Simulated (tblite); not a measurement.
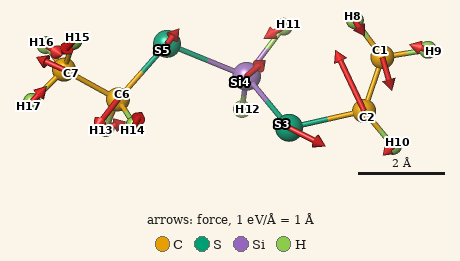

Starting geometry of C$_{4}$H$_{10}$S$_{2}$Si with the computed forces as red arrows. A ball-and-stick model, seen face on.

Level of theory: GFN2-xTB geometry optimisation, gas phase (tblite 0.8.0). 

Is this structure relaxed? If not, where do the atoms go?

Answer. It isn't relaxed: the largest force vector, on C2, is 1.59 eV/Å. The final displacements have little in common with the starting forces (cosine between the two patterns 0.09). After 257 geometry steps the energy has fallen by 0.465 eV. The largest move after the best rigid fit is that of H15, 1.84 Å. By element the largest moves are H 1.84 Å, S 1.80 Å, C 1.08 Å, Si 0.41 Å. Among the contacts that change: C2–S3 1.813 → 1.751 Å, C7–H16 1.117 → 1.088 Å, S3–Si4 2.131 → 2.156 Å, S5–C6 1.811 → 1.833 Å. Among the angles between lasting bonds that change: Si4–S5–C6 112.9° → 103.4°, S5–C6–H13 113.7° → 104.3°, S5–Si4–H12 113.3° → 105.3°. Among other motions, groups turn about S5–C6 by about 110°, Si4–S5 by about 90°, C2–S3 by about 55°. Cost: 3.9 s on 1 thread of Arm Neoverse N1, with other jobs on the host.
